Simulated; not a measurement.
The calculation's input:

```
crystal:
  periodic: [false, false, false]
  atoms:
    - {symbol: C, position_ang: [0.027780, -1.553309, 0.246038]}
    - {symbol: C, position_ang: [0.289907, -0.169267, -0.329480]}
    - {symbol: N, position_ang: [1.268039, -0.170856, -1.400628]}
    - {symbol: N, position_ang: [0.802695, 0.687486, 0.798299]}
    - {symbol: C, position_ang: [-1.012605, 0.527470, -0.722201]}
    - {symbol: Ga, position_ang: [-1.216921, 1.389532, 1.093611]}
    - {symbol: H, position_ang: [0.959964, -2.013351, 0.592537]}
    - {symbol: H, position_ang: [-0.401516, -2.193010, -0.526139]}
    - {symbol: H, position_ang: [-0.670202, -1.510358, 1.085060]}
    - {symbol: H, position_ang: [1.931213, -0.932498, -1.315292]}
    - {symbol: H, position_ang: [0.807312, -0.251017, -2.296228]}
    - {symbol: H, position_ang: [1.371969, 0.173775, 1.461650]}
    - {symbol: H, position_ang: [1.379985, 1.419399, 0.395975]}
    - {symbol: H, position_ang: [-0.820598, 1.288834, -1.483604]}
    - {symbol: H, position_ang: [-1.761311, -0.168303, -1.100797]}
    - {symbol: H, position_ang: [-1.802824, 0.517194, 2.272596]}
    - {symbol: H, position_ang: [-1.152876, 2.958289, 1.228604]}
basis:
  gaussian: {orbitals: def2-TZVPP}
hamiltonian: {xc: pbe0, dispersion: d4}
output: {orbitals: {seedname: orbitals}}
```

Command:

```sh
dft run in.yaml --threads 2 --pin off --events-out ev --progress --plain --max-ram 22528MiB --backend cuda --devices 0, --max-vram 18GiB
```

Geometry: PBE0-D4/def2-TZVP.

Computed with an electronic-structure code, RKS PBE0-D4/def2-TZVPP.

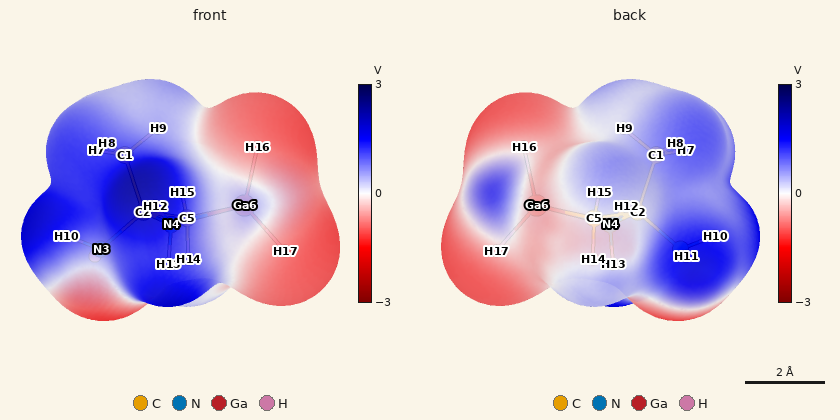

C$_{3}$H$_{11}$GaN$_{2}$. The electrostatic potential painted on the density surface at 0.002 e/bohr³, seen from the front and from behind; the colour scale runs from red (negative) to blue (positive).

Q: Which sites attract a positive test charge, and which a negative one?

A: A positive charge is drawn to the negative regions and a negative charge to the positive ones. The most negative region (about −1.1 V) lies over N3, the most positive (about +2.1 V) over H12. N3 is a likely acceptor of a hydrogen bond.

Time and hardware: the PBE0-D4/def2-TZVPP single point behind this (17 atoms in its input) took 1.8 s on one NVIDIA H100 GPU, with 2 threads of AMD EPYC 7R13. The host and GPU were shared, so the time is rough. The program was a development build.
